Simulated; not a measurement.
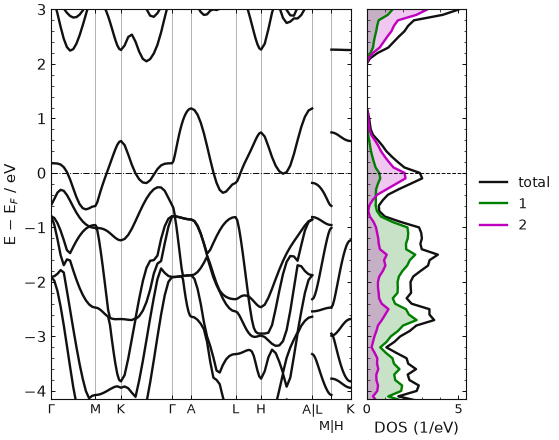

Band structure and density of states. Energies are counted from the Fermi level. The partial curves are projected on Löwdin-orthogonalised atomic shells.

System: TaSe$_{2}$, space group P-6m2, 3 atoms in the cell.

DFT PBE+D3(BJ), scalar-relativistic, plane waves, PAW, no spin polarisation, 18×18×8 k mesh, 420 eV cutoff, Gaussian smearing of 0.1 eV.

> The numbered curves are projections. Which is which? The candidates: Se 4p, Ta 5d.

1 is Se 4p; 2 is Ta 5d.

> Does this material conduct, going by its bands?

A metal: 1 band crosses the Fermi level along this path.

The structure is an invented one, so it need not be a known or stable phase. Spin-orbit coupling is left out, which matters for Ta.

The PBE+D3(BJ) single point behind this (3 atoms in its input) took 2.1 min (wall time) on one thread of Arm Neoverse V2, with a peak memory of 0.66 GiB. The host was shared with other jobs. The program was a development build.
